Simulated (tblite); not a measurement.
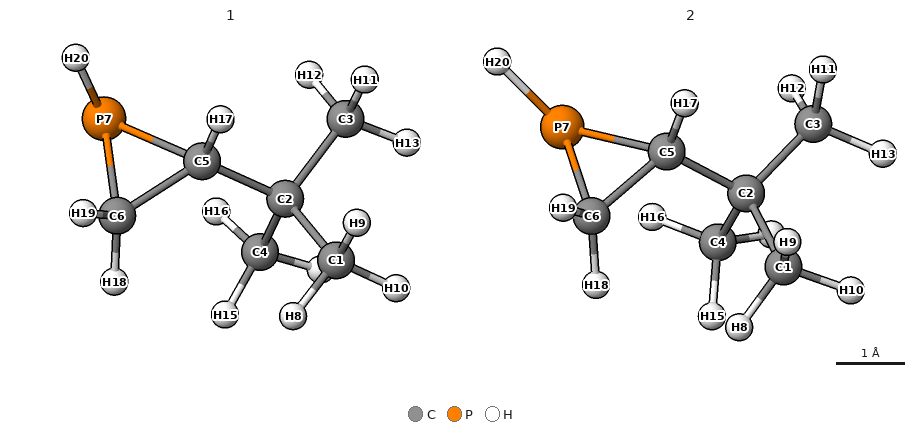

Two geometries of C6H13P, drawn at one scale. One is the start of a relaxation, the other its converged end. Style: ball-and-stick. Shown at a tilt.

The calculation used tblite 0.8.0, GFN2-xTB geometry optimisation, gas phase. 

> Which one is relaxed?

Structure 1 is the relaxed one. The energy falls by 25.2 kcal/mol in 83 geometry steps. The largest move after the best rigid fit is that of an H atom, 0.70 Å. Largest moves by element: H 0.70 Å, C 0.28 Å, P 0.15 Å. Among the contacts that change: H–P 1.461 → 1.402 Å, C–H 1.135 → 1.088 Å, C–C 1.488 → 1.531 Å, C–P 1.828 → 1.857 Å. Bond angles that change, for instance: C–P–H 120.6° → 94.6°, C–P–H 112.1° → 95.2°, C–C–C 115.2° → 122.3°. Among other motions, torsion angles change about C–C by about 30°. Cost: 0.59 s on 1 thread of Arm Neoverse V1, on a shared host.
